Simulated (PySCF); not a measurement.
## Electronic structure of C2H10NSi4 (SMILES [SiH2]C#C[SiH2]N([SiH3])[SiH3]) (doublet) in real space

Input

```
{"job": {"kind": "epr", "basis": "pcH-1"}, "charge": 0, "multiplicity": 2}
Si     3.895186    -0.490311     1.508771
C      2.482019    -0.587432     0.406998
C      1.483422    -0.681829    -0.297382
Si    -0.016143    -0.710394    -1.361749
N     -1.305010     0.153482    -0.537246
Si    -2.552162    -0.721022     0.300796
Si    -1.072487     1.852622    -0.248715
H      4.973143    -1.451421     1.392743
H      4.087563     0.680770     2.339350
H     -0.458498    -2.089726    -1.578771
H      0.211987    -0.014394    -2.636491
H     -2.906426    -1.880265    -0.518645
H     -3.703698     0.168782     0.443418
H     -2.084616    -1.162368     1.620488
H     -0.488746     2.430213    -1.459547
H     -2.380065     2.446155     0.024757
H     -0.172466     2.069169     0.890238
```

Command:

```sh
OMP_NUM_THREADS=1 python probes_run.py task.json out
```

Geometry: GFN2-xTB.

The calculation used UKS B3LYP, pcH-1 on C H N Si, non-relativistic, mean-field spin-orbit, GIAO in PySCF 2.14.0, density-fitted response routines.

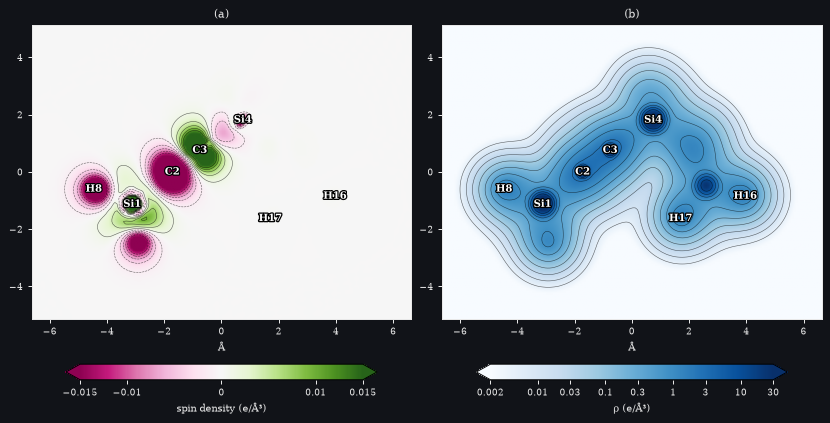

Figure 1. (a) spin density; (b) electron density on the plane of atoms C2, Si1 and H8.

Question: Read the bonding off the picture.

Answer: The plane passes through Si, C and H nuclei.
C–C (1.23 Å): ρ at the midpoint is about 2.7 e/Å³.
C–Si (1.79 Å): ρ at the midpoint is about 0.97 e/Å³.
Si–H (1.45 Å): ρ at the midpoint is about 0.83 e/Å³.
C–Si (1.84 Å): ρ at the midpoint is about 0.96 e/Å³.
The unpaired spin (1 electron) lies mostly on Si1 (about 0.7) and C3 (about 0.2), in electrons by Hirshfeld's partition.

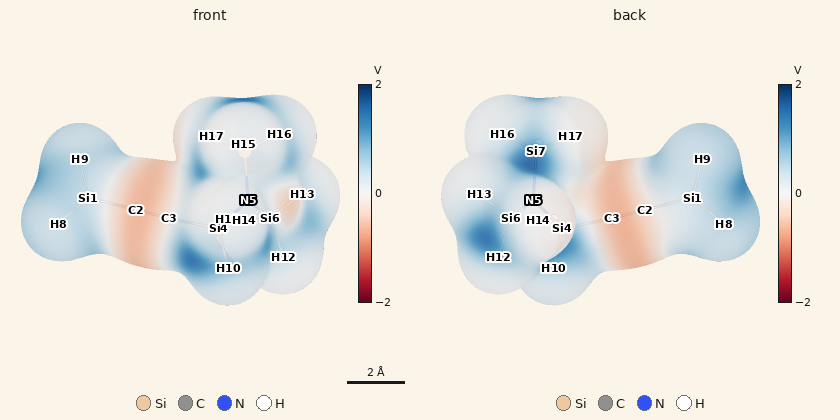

Figure 2. The molecular electrostatic potential painted on the density surface at 0.002 e/bohr³, seen from the front and from behind; the colour scale runs from red (negative) to blue (positive).

Question: Where is the surface potential most negative and most positive?

Answer: The most negative region (about −0.7 V) lies over C2 and C3, the most positive (about +1.5 V) over Si4, Si6 and Si7.

Time and hardware: the PySCF run behind this (17 atoms in its input) took 2.2 min of wall time on one thread of Arm Neoverse V2, with a peak memory of 1.2 GiB. The host was shared with other jobs, which can slow a run.
